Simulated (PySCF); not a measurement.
**SiH3 (charge +1): single-point calculation**

SiH3, charge +1, computed with B3LYP/6-31G*, RKS (PySCF 2.14.0).

The geometry was optimised with PBE0-D4/def2-TZVP.

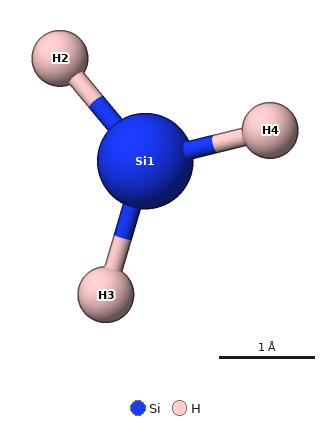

**Figure 1.** The structure (ball-and-stick view, seen at a tilt; atoms are numbered from 1 in the order of the input). Bond lengths as drawn: H–Si 1.47 Å.

Input file (calc.py):
```python
from pyscf import gto, dft

mol = gto.Mole()
mol.atom = '''
Si    -0.012357    -0.046550     0.060059
H      1.221126     1.255543     2.186451
H     -0.163516    -2.824050     0.029085
H     -1.094866     1.428829    -2.035379
'''
mol.basis = '6-31g*'
mol.max_memory = 1860
mol.unit = 'bohr'
mol.verbose = 3
mol.charge = 1
mol.build()

ks = dft.RKS(mol, xc='b3lyp')
ks.conv_tol = 1e-10
ks.grids.level = 5
ks.kernel()
if not ks.converged:
    ks = ks.newton().run(ks.mo_coeff, ks.mo_occ)

energy = ks.e_tot
print(f'total energy: {energy:.8f} hartree')
```

Command:
```bash
OMP_NUM_THREADS=1 python calc.py
```

The program's output:
```
converged SCF energy = -290.931445718743
total energy: -290.93144572 hartree
```

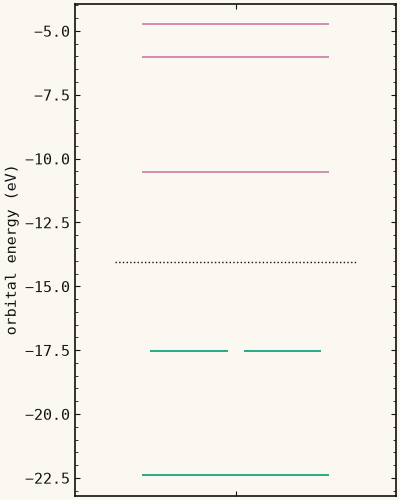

**Figure 2.** Orbital energies near the frontier; the dotted line parts filled from empty levels, and levels within 0.02 eV of each other stand side by side. Highest filled −17.55 eV, lowest empty −10.52 eV, 7.03 eV apart.

Summary:

```json
{"quantity": "outcome", "value": "converged"}
{"quantity": "total energy", "value": "−290.931446 hartree"}
{"quantity": "basis functions", "value": "24"}
{"quantity": "HOMO", "value": "−17.55 eV"}
{"quantity": "LUMO", "value": "−10.52 eV"}
{"quantity": "hardware", "value": "1 thread of Arm Neoverse V2, 24 GiB of memory available, shared host"}
{"quantity": "wall time", "value": "1.7 s"}
{"quantity": "peak memory", "value": "0.19 GiB"}
```

Remarks:

Further notes kept with the run: dipole of an ion depends on the origin.
